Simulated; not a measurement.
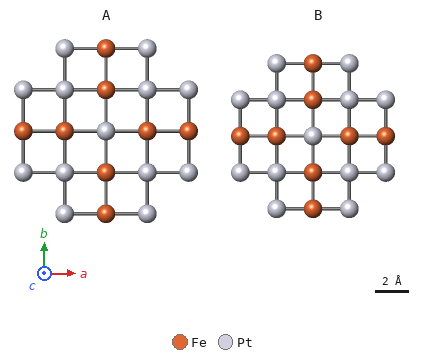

Two geometries of a crystal of FePt (a generated structure, set up in Fm-3m) (coarse preliminary run), drawn at one scale. One is the start of a relaxation, the other its converged end. Style: ball-and-stick. Shown: the conventional cell (4 times the calculation's cell), along the c axis. Lengths and directions refer to the drawn axes.

Theory: DFT PBE, scalar-relativistic, plane waves, PAW. Settings: plane-wave cutoff 420 eV; k-point mesh 6 × 6 × 6; occupations gaussian; smearing width 0.1 eV; collinear spin; cell and atoms relaxed; force threshold 0.04 eV/Å; at most 70 steps.

Q: Which of the two is the end point?

A: Structure A is the relaxed one. The energy falls by 1552 meV per atom in 6 accepted moves (8 points after the start). All forces vanish by symmetry, so only the cell relaxes. The pressure goes from 136.77 to 0.19 GPa. The SCF was repeated twice at an unchanged geometry on a basis and grid sized afresh for the cell, which shifted the energy by 47.8 meV per atom at most. No atom moves by more than 0.005 Å relative to the cell. Cell: a = b = c 4.462 → 5.072 Å (+13.7 %). Volume +46.9 %. Near-neighbour distances that change, for instance: Fe–Pt 2.231 → 2.536 Å. The space group stays Fm-3m (No. 225).

Run time: the PBE cell relaxation behind this (2 atoms in its input) needed 11 s of wall time on one thread of Arm Neoverse V2, with a peak memory of 0.3 GiB. Launch command: `dft run input.yaml --threads 1 --pin off --max-ram 2560MiB --backend cpu --events-out ev --progress --plain --runs-dir out`. The host was shared with other jobs. The program was a development build.
